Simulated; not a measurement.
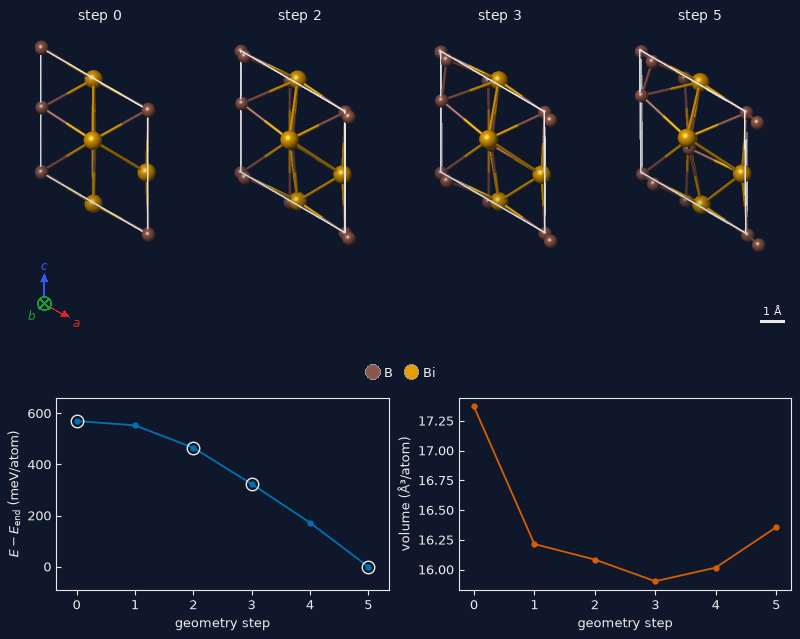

Frames of a relaxation of a crystal of Bi₃B₅ (a generated structure, set up in P1) (coarse preliminary run), marked on the history of the run. The picture is a ball-and-stick view of the cell of the calculation, seen along the b axis.

Computed with an electronic-structure code, DFT PBE, scalar-relativistic, plane waves, PAW.

Input
```yaml
crystal:
  lattice:
    - [-3.2871694079, 3.2858656036, 3.206520291]
    - [3.274186268, -3.359955107, 3.2676266545]
    - [3.2363101733, 3.3090958725, -3.2806097944]
  atoms:
    - { symbol: B, position: [0.0083574614, 0.0088990128, -0.0011871883] }
    - { symbol: B, position: [1.0129683633, 0.0199187052, 0.5237858589] }
    - { symbol: B, position: [1.0064852012, 0.4993955029, 0.006453027] }
    - { symbol: B, position: [0.4926483576, 0.9905394394, 0.992397652] }
    - { symbol: B, position: [0.5094548025, 0.4903272675, 0.4967500337] }
    - { symbol: Bi, position: [0.9903117558, 0.4838049109, 0.4918301246] }
    - { symbol: Bi, position: [0.4932188275, 0.5065679618, -0.0074608341] }
    - { symbol: Bi, position: [0.4865552307, 0.0005471995, 0.4974313262] }
basis:
  ecutwfc: 420
kpoints:
  mp_grid: { grid: [6, 6, 6] }
hamiltonian:
  xc: pbe
scf:
  occupations: { method: gaussian, width: 0.2 }
  lower_state_search: "off"
output:
  forces: true
  stress: true
  eigenvalues: true
relax:
  adjacent_minimum: "off"
  f_tol: 0.025
  max_steps: 60
  cell: { stress_tol: 0.25 }
```

Command:
```bash
dft run input.yaml --threads 1 --pin off --max-ram 2048MiB --backend cpu --events-out ev --progress --plain --runs-dir out
```

Describe the path.

Answer. The run was cut off at its time limit before the relaxation converged, so the last structure is only a point on the way. B1 moves most relative to the cell: 0.84 Å along [2 2 −1]. Largest moves by element: B 0.84 Å, Bi 0.40 Å. The volume changes by −5.8 %, with a 5.647 → 5.517 Å (−2.3 %), b 5.717 → 5.582 Å (−2.4 %), c 5.673 → 5.596 Å (−1.4 %), α 110.3° → 111.4°, β 108.7° → 109.4°, γ 110.5° → 108.6°. Among the contacts that change: B1–B2 2.726 → 1.586 Å, B1–B4 2.784 → 1.914 Å, B1–B3 2.793 → 1.935 Å, B2–B3 3.154 → 2.343 Å. New near contacts form: B1–B2 (2.73 → 1.59 Å). Bond angles that change, for instance: B2–Bi7–B5 107.9° → 78.6°, B3–Bi7–Bi8 125.8° → 102.9°, Bi8–Bi7–Bi8 177.9° → 156.1°. The space group stays P1 (No. 1). After 5 geometry steps the energy has fallen by 570 meV per atom. Largest force component: 0.39 eV/Å at the start, 2.2 eV/Å at the end. The pressure goes from −2.28 to 0.59 GPa. The run took 7 min on 1 thread of Arm Neoverse V1 (shared host), peak memory 0.66 GiB. From step 0 to 2: B1 moves most (0.30 Å), volume −7.4 %, energy −104 meV per atom. From step 2 to 3: B1 moves most (0.19 Å), volume −1.1 %, energy −142 meV per atom. From step 3 to 5: B1 moves most (0.37 Å), volume +2.9 %, energy −324 meV per atom.

```
step  E − E(0), meV/atom  largest force component, eV/Å  pressure, GPa  volume, Å³/atom
   0                0.00                         0.3918          -2.28           17.370
   1              -16.67                         1.2954           2.63           16.214
   2             -104.28                         1.9871           2.19           16.084
   3             -245.97                         2.5414           2.59           15.902
   4             -397.23                         1.6960           2.73           16.016
   5             -569.63                         2.1972           0.59           16.355
```
